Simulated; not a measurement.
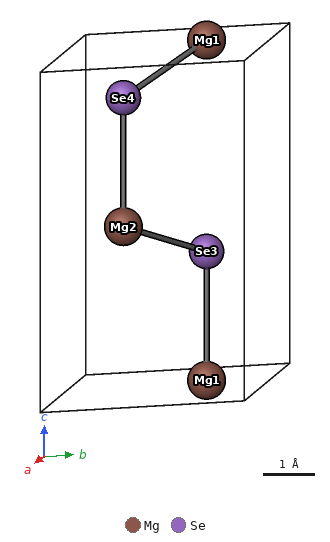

*The structure (ball-and-stick view of the cell of the calculation, seen slightly off an axis; atoms are numbered from 1 in the order of the input). An atom can appear more than once, as a periodic image.*

Near neighbours in the periodic cell (some may lie outside the picture): Mg has 4 Se at 2.57 to 2.58 Å; Se has 4 Mg at 2.57 to 2.58 Å.

## Run report: MgSe, Wannier-function calculation (part 1 of 2)

- system: MgSe (P6₃mc, 4 atoms in the cell)
- method: maximally localised Wannier functions of HSE06 bands, plane waves, PAW, no spin polarisation (unnamed code)

The structure was built on a prototype by a generator. The geometry comes from this level: r2SCAN. It belongs to a series of runs on one base structure; here: all s p, disentangled. Figures and captions count atoms from 1; the log counts them from 0 in places.

### Input file
```yaml
crystal:
  lattice:
    - [4.2228066785, 0.0, 0.0]
    - [-2.1114033392, 3.6570578588, 0.0]
    - [0.0, 0.0, 6.8121621423]
  atoms:
    - { symbol: Mg, position: [0.3333333333, 0.6666666667, -0.0019100014] }
    - { symbol: Mg, position: [0.6666666667, 0.3333333333, 0.4980899986] }
    - { symbol: Se, position: [0.3333333333, 0.6666666667, 0.3769100014] }
    - { symbol: Se, position: [0.6666666667, 0.3333333333, 0.8769100014] }
kpoints:
  mp_grid: { grid: [6, 6, 4] }
  band_path:
    path:
      - [0.0, 0.0, 0.0]
      - [0.5, 0.0, 0.0]
      - [0.3333333333, 0.3333333333, 0.0]
      - [0.0, 0.0, 0.5]
      - [0.5, 0.0, 0.5]
      - [0.3333333333, 0.3333333333, 0.5]
    npoints: 1
hamiltonian:
  xc: hse06
scf:
  occupations: { method: fixed }
  n_extra_bands: 16
output:
  forces: false
  stress: false
  eigenvalues: true
  wannier:
    kmesh: [6, 6, 4]
    projections:
      - { species: Se, l: s, shell: 4 }
      - { species: Se, l: p, shell: 4 }
      - { species: Mg, l: s, shell: 3 }
      - { species: Mg, l: p, shell: 3 }
    minimise: true
    write_hr: true
    conv_tol: 1.0e-08
    max_iter: 3000
    disentanglement: { window: [-22.42, 23.22], frozen_window: [-4.42, 8.72] }
  write_density: true
  write_potential: true
  elf: true
  volumetric_format: npy
```

### File wannier.win
```
! dft wannier90 interface
! projections by site (counted from 0) and shell: 2 4S, 3 4S, 2 4P, 3 4P, 0 3S, 1 3S, 0 3P, 1 3P
! states of the run's bands (counted from 1): 1-50
num_bands = 50
num_wann  = 16
num_iter  = 2000
conv_tol = 1e-8
conv_window = 5
dis_win_min = -22.42
dis_win_max = 23.22
dis_froz_min = -4.42
dis_froz_max = 8.72
dis_num_iter = 10000
guiding_centres = true
write_hr = true

begin unit_cell_cart
Ang
        4.222806678470216   -2.886764918604496e-11                      0.0
       -2.111403339210108        3.657057858840227                      0.0
                      0.0                      0.0             6.8121621423
end unit_cell_cart

begin atoms_frac
Mg        0.3333333333333333       0.6666666666666666            -0.0019100014
Mg        0.6666666666666666       0.3333333333333333             0.4980899986
Se        0.3333333333333333       0.6666666666666666             0.3769100014
Se        0.6666666666666666       0.3333333333333333             0.8769100014
end atoms_frac

mp_grid = 6 6 4
```

Launched with:
```bash
dft run input.yaml --threads 4 --pin off --max-ram 3686MiB --backend cpu --events-out ev --progress --plain --runs-dir out
```

### Log
```
Mg: the file doesn't list 3p, so it is added from the neutral free atom; the dataset's partial waves leave at most 1.8e-2 of an orbital's norm unspanned inside its sphere
scf.n_extra_bands = 16 over 26 filled bands (N_el = 52.0): the run solves 42 bands
Engine: dft, aarch64-unknown-linux-gnu
Pseudopotentials: kind: paw
Pseudopotential: Mg, paw, valence charge 10, recommended cutoff 420 eV (normal), Mg.paw
Pseudopotential: Se, paw, valence charge 16, recommended cutoff 420 eV (normal), Se.paw
Functional definition: HSE06
  parameter a = 0.25
  parameter omega = 0.11/bohr
  exchange = pbe_x - a*pbe_x_sr(omega) + a*exact_x_sr(omega)
  correlation = pbe_c
davidson cushion auto → on  (no smearing: the cushion is to keep the highest requested band from converging to the state above it; pin scf.eigensolver.cushion to override)
Crystal: 4 atoms, lattice volume = 105.201 Å³
Basis set: ecut = 420 eV, 2033 PW (Γ)
Bands: 42, of which v1, the nominal top of the filled ones, is band 26 counted from 1 (25 counted from 0)
Symmetry: 12 space group operations
Space group: P63mc (ITA 186), of the structure as read, at distance tolerance 4.7e-5 Å
k-points: 21 of 144 (time reversal used)
Non-local potential: Mg, projectors of the file, l = 0: 3, l = 1: 2, l = 2: 1
Non-local potential: Se, projectors of the file, l = 0: 2, l = 1: 2, l = 2: 3, l = 3: 1
PAW form: soft (Blöchl's): semilocal exchange-correlation on the pseudo side does not see the compensation charge
PAW frozen core: Mg, regenerated for the run's functional, and the local potential with it (the file was generated under x = pbe(κ = 0.804, μ = 0.2195149727645171), c = pbe(β = 0.06672455060314922))
PAW frozen core: Se, regenerated for the run's functional, and the local potential with it (the file was generated under x = pbe(κ = 0.804, μ = 0.2195149727645171), c = pbe(β = 0.06672455060314922))
PAW one-centre angular grid: Mg, 110 points (default); XC on 96 Gauss nodes
PAW one-centre angular grid: Se, 590 points (default); XC on 64 Gauss nodes
Initial density: superposition of atomic densities (neutral atoms: chi_scale 0, normalization atom), corrected by the library's trained network
Initial wavefunctions: pseudopotential atomic-orbital guess
Functional: x = pbe(κ = 0.804, μ = 0.2195149727645171), c = pbe(β = 0.06672455060314922), warm-up for x = pbe(κ = 0.804, μ = 0.2195149727645171) + 0.25 (exact − pbe) at short range (hse, ω = 0.20786987370883472 Å⁻¹), c = pbe(β = 0.06672455060314922); HSE06 as pw.x's `hse` composes it (authors' and Libxc's form: `xc: wpbeh`)
SCF iter   1: F=—  HF=-14790.794811 eV  |F-HF|=—  |Δ(HF+E_count)|=         —  Δρ=6.89e-4  dr2=9.63e-4  ethr=1.77e-3  ⟨swp⟩=9.9  Hψ=4432  notcnv=0
preconditioner: auto → none  [insulator: Δε(μ)=2.652 eV  Ē_g=13.405 eV  n_scr=22 (ndim 8)  ℏωp=14.5 eV  f_vac=0.118]
iter 2 solved again at ethr=9.70e-8 eV; its pass at ethr=1.85e-6 eV (dr2=5.04e-5 eV) is discarded
SCF iter   2: F=-14790.794457 eV  HF=-14790.794480 eV  |F-HF|=2.29e-5  |Δ(HF+E_count)|=   3.30e-4  Δρ=2.74e-4  dr2=5.04e-5  ethr=9.70e-8  ⟨swp⟩=2.0  Hψ=5160  notcnv=0
SCF 1 stopped early in 2 iterations: F = -14790.794457 eV  dr2 = 5.04e-5
  greatest PAW one-centre occupation: 1.000 electrons in one spin orbital (limit 2), on the Mg atom at site 1 (counted from 0), in its partial waves of l = 0
Initial density: handed on by an earlier stage of this run
Initial wavefunctions: those handed on with the density
Functional: x = pbe(κ = 0.804, μ = 0.2195149727645171) + 0.25 (exact − pbe) at short range (hse, ω = 0.20786987370883472 Å⁻¹), c = pbe(β = 0.06672455060314922); HSE06 as pw.x's `hse` composes it (authors' and Libxc's form: `xc: wpbeh`)
Exchange kernel: α = 0.2500, screened, ω = 0.2079 Å⁻¹, Wigner–Seitz truncation, v(0) = 1046.8599 eV·Å³, q-mesh 6×6×4, nearest image of the exchange supercell L = 25.34 Å, pair-density grid 20×20×30, without the augmentation charges, whose exchange is taken in its separable form by FFT convolution over the k-point mesh (sized by the pseudopotential files, 25×25×48 at the most), smooth part of the exact exchange by density-matrix convolution
Frozen-core exchange: fock
SCF iter   1: F=—  HF=-14794.804124 eV  |F-HF|=—  |Δ(HF+E_count)|=         —  Δρ=3.34e-3  dr2=7.91e-3  ethr=9.68e-7  ⟨swp⟩=8.2  Hψ=4271  notcnv=0
preconditioner: auto → none  [insulator: Δε(μ)=3.593 eV  Ē_g=14.950 eV  n_scr=22 (ndim 8)  ℏωp=14.5 eV  f_vac=0.116]
SCF iter   2: F=—  HF=-14794.791732 eV  |F-HF|=—  |Δ(HF+E_count)|=   1.24e-2  Δρ=1.61e-3  dr2=1.79e-3  ethr=9.68e-7  ⟨swp⟩=4.0  Hψ=3110  notcnv=0
SCF iter   3: F=—  HF=-14794.791425 eV  |F-HF|=—  |Δ(HF+E_count)|=   3.07e-4  Δρ=5.35e-4  dr2=6.49e-4  ethr=9.68e-7  ⟨swp⟩=3.0  Hψ=2518  notcnv=0
SCF iter   4: F=—  HF=-14794.798599 eV  |F-HF|=—  |Δ(HF+E_count)|=   7.17e-3  Δρ=4.10e-4  dr2=9.06e-5  ethr=2.69e-7  ⟨swp⟩=4.1  Hψ=3320  notcnv=0
SCF iter   5: F=-14794.798561 eV  HF=-14794.798561 eV  |F-HF|=2.93e-7  |Δ(HF+E_count)|=   3.78e-5  Δρ=4.85e-5  dr2=6.61e-6  ethr=1.66e-7  ⟨swp⟩=3.0  Hψ=2506  notcnv=0
SCF 2 stopped early in 5 iterations: F = -14794.798561 eV  dr2 = 6.61e-6
hybrid outer 1: dexx = +7.498e-3 eV, tail = 1.13e-4 eV
Exchange kernel: α = 0.2500, screened, ω = 0.2079 Å⁻¹, Wigner–Seitz truncation, v(0) = 1046.8599 eV·Å³, q-mesh 6×6×4, nearest image of the exchange supercell L = 25.34 Å, pair-density grid 20×20×30, without the augmentation charges, whose exchange is taken in its separable form by FFT convolution over the k-point mesh (sized by the pseudopotential files, 25×25×48 at the most), smooth part of the exact exchange by density-matrix convolution
Frozen-core exchange: fock
SCF iter   1: F=—  HF=-14794.798739 eV  |F-HF|=—  |Δ(HF+E_count)|=         —  Δρ=4.39e-5  dr2=1.04e-6  ethr=1.08e-6  ⟨swp⟩=2.7  Hψ=1976  notcnv=0
preconditioner: auto → none  [insulator: Δε(μ)=3.634 eV  Ē_g=14.937 eV  n_scr=22 (ndim 8)  ℏωp=14.5 eV  f_vac=0.121]
SCF iter   2: F=—  HF=-14794.798741 eV  |F-HF|=—  |Δ(HF+E_count)|=   1.37e-6  Δρ=2.30e-5  dr2=2.52e-7  ethr=1.84e-9  ⟨swp⟩=4.3  Hψ=3450  notcnv=0
SCF iter   3: F=-14794.798741 eV  HF=-14794.798741 eV  |F-HF|=6.03e-9  |Δ(HF+E_count)|=   1.52e-8  Δρ=8.44e-6  dr2=3.29e-8  ethr=4.34e-10  ⟨swp⟩=3.0  Hψ=2251  notcnv=0
SCF 3 converged in 3 iterations: F = -14794.798741 eV  dr2 = 3.29e-8
```

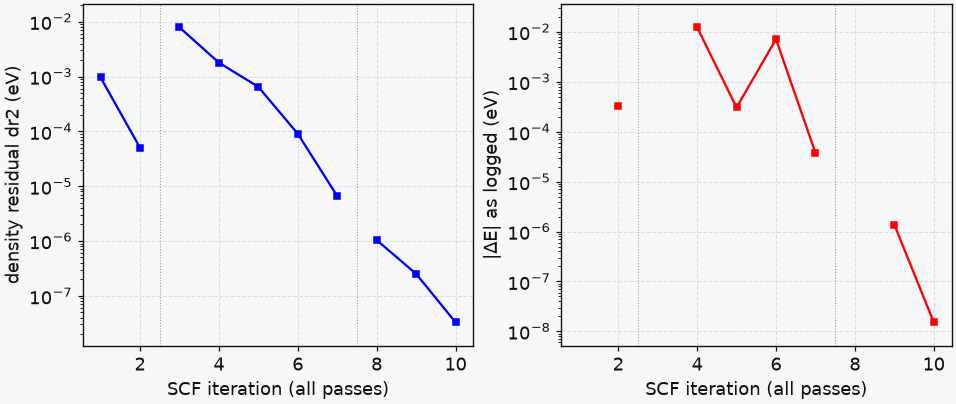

*Convergence of the self-consistent field: density residual dr2 and size of the energy change against the SCF iteration. The run starts with a semilocal functional; after that each stretch between dotted lines is one SCF of the hybrid functional between two exact rebuilds of the exchange operator by the outer loop. Early passes are stopped at a loose threshold.*

The passes take 2, 5 and 3 iterations.

```
hybrid outer 2: dexx = +1.203e-6 eV, tail = 1.12e-7 eV, Δε = 2.04e-3 eV (about 1.26e-4 eV left of the loop's levels)
NSCF: frozen V_eff on 6 k-points
NSCF: frozen V_eff on 24 k-points
the Wannier pass solved 24 of the 144 points of its mesh, and has the states at the others by symmetry: states obtained by the crystal's operations at points that were solved too leave a residual of 4.77e-13 eV (read by the count's bands and the next), within 6.67e-6 eV
NSCF: frozen V_eff on 24 k-points
the Wannier pass solved 24 of the 144 points of its mesh, and has the states at the others by symmetry: states obtained by the crystal's operations at points that were solved too leave a residual of 3.19e-13 eV (read by the count's bands and the next), within 6.67e-6 eV
hybrid SCF converged: 2 outer / 8 inner (+2 warm-up), last move |dexx| = 1.20e-6 eV, tail = 1.12e-7 eV
Stability not checked: this state was not tested for a lower state beside it, because the functional holds exact exchange (a hybrid, or Hartree-Fock), whose exchange loop this test does not read (fock_operator; see scf.lower_state_search)
Free energy (F): -14794.798741 eV
Frozen-core exchange: fock
Harris-Foulkes:  -14794.798741 eV  (|F-HF|=6.03e-9)
Internal energy: -14794.798741 eV  (E = F + TS)
E sigma→0 (E₀):  -14794.798741 eV
Fermi energy:    3.580840 eV
--- Per-component energies (eV) ---
  E_band       = -1713.112503
  E_kinetic    = 390.426611
  E_local      = -8833.307398  (includes V_loc(G=0)·N_el)
  E_nonlocal   = -1005.043843
  E_hartree    = 3895.580711
  E_xc         = -216.373586
  E_vxc        = -219.760941  (∫ρ·V_xc dr)
  E_exx        = -239.724477  (= α·E_x^exact, valence–valence)
  E_paw        = -4218.010322  (= ΣΔE_a)
  E_vpaw       = 642.862197  (= ΣTr[D̂ρ^β])
  E_aug_tail   = -0.001179  (compensation charges beyond the density's cutoff)
  E_ewald      = -4566.133537
  E_core_change = -2.211722  (= ΣΔE_core)
  E_smearing   = -0.000000  (= −TS)
  E_closure    = 0.000000  (closes the sum)
  Σ components = -14794.798741   (vs F -14794.798741, Δ=1.82e-12)
--- Band table (eV; the first three rows and the last of 21) ---
  k-point 0: bands = ["-75.7897", "-75.7897", "-45.5613", "-45.5613", "-45.5612", "-45.5612", "-45.5609", "-45.5606", "-45.5569", "-45.5569", "-45.5568", "-45.5568", "-40.6856", "-40.6833", "-40.6824", "-40.6824", "-40.6819", "-40.6819", "-9.1681", "-8.5045", "0.0541", "3.0242", "3.0242", "3.5076", "3.5076", "3.5808", "7.2154", "8.4959", "11.4556", "11.4556", "12.0590", "12.5426", "12.5426", "13.4444", "13.4444", "13.5263", "14.7254", "15.5370", "15.5370", "16.7394", "16.8784", "19.6859"]
```

The unnamed-code run behind this (4 atoms in its input) took 7 min on 4 threads of Arm Neoverse V2, with a peak memory of 2.5 GiB. The host was shared, and the unnamed code was a development build.
